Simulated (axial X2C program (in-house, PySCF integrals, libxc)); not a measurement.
**Relativistic diatomic calculation for ThF**

- system: ThF, single determinant with Ω = 1/2 (not the lowest found). The distance is the PBE0 minimum at charge 0.
- method: expectation values, HF and Kohn-Sham, two-component X2C with atomic mean-field Coulomb and Gaunt terms, Th dyall-cv3z, F dyall-av3z (cores contracted) (axial X2C program (in-house, PySCF integrals, libxc))

**Key numbers**

```tsv
quantity	value
outcome	converged; the levels of theory disagree widely
hardware	1 thread of Arm Neoverse N1, 98 GiB of memory available, shared host
wall time	20 s
peak memory	0.54 GiB
```

**Input file**
```
{"zs": [90, 9], "q": 0, "bas": ["dyall-cv3z", "dyall-av3z"], "r0": 2.39, "levels": ["PBE0", "HF", "PBE50", "PBE", "B3LYP"], "nst": 2}
```

The line is the task of a batch: nuclear charges, charge, bases, the levels to run, a first guess of the distance and further settings. This report covers the levels named above. The log is that of the reference distance, started from orbitals converged before.

Launched within a batch (the task file carries these settings):
```bash
python <driver script> task.json out
```

**Output**
```
two-component X2C + atomic mean field  PBE0
basis functions 281  fitting functions 1215  grid points 5078
iter        total energy     max residual
   1     -26579.463645376     7.85e-05
   2     -26579.463645377     2.56e-06
converged
one-electron -36490.53492458  Coulomb 10203.88548596  exact exchange -117.30286737  xc functional -359.48593659  nuclear repulsion 212.19482220  atomic mean-field constant -28.22022500
```

**Expectation values by level of theory**

```csv
quantity,PBE0,HF,PBE50,PBE,B3LYP
effective field for an electron dipole moment (GV/cm),9.98,74.7,10.2,9.00,3.22
field gradient at the first nucleus (a.u.),−8.26,−9.55,−8.77,−7.80,−8.46
field gradient at the second nucleus (a.u.),0.00842,0.0139,0.0321,−0.0143,−0.0319
"A∥/gI, first nucleus (MHz)",1060,2480,1230,970,918
"A∥/gI, second nucleus (MHz)",22.2,41.4,28.6,16.0,19.8
```

Each column comes from one determinant, in a basis with contracted cores. The levels disagree widely: the effective field runs from 3.22 to 74.7 GV/cm, A∥/gI at the first nucleus runs from 918 to 2480 MHz and A∥/gI at the second nucleus runs from 16.0 to 41.4 MHz. They may not all have settled in the same state, and these values aren't reliable properties of the molecule.

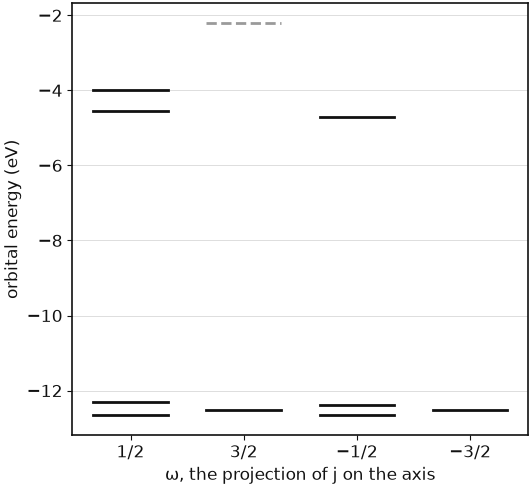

Orbital energies (PBE0) near the frontier at 2.02 Å, filled (solid) and empty (dashed). The highest filled spinor (1/2; 51 % Th d, 43 % Th f) lies at −3.99 eV, the lowest empty one (3/2; 99 % Th d) at −2.21 eV.
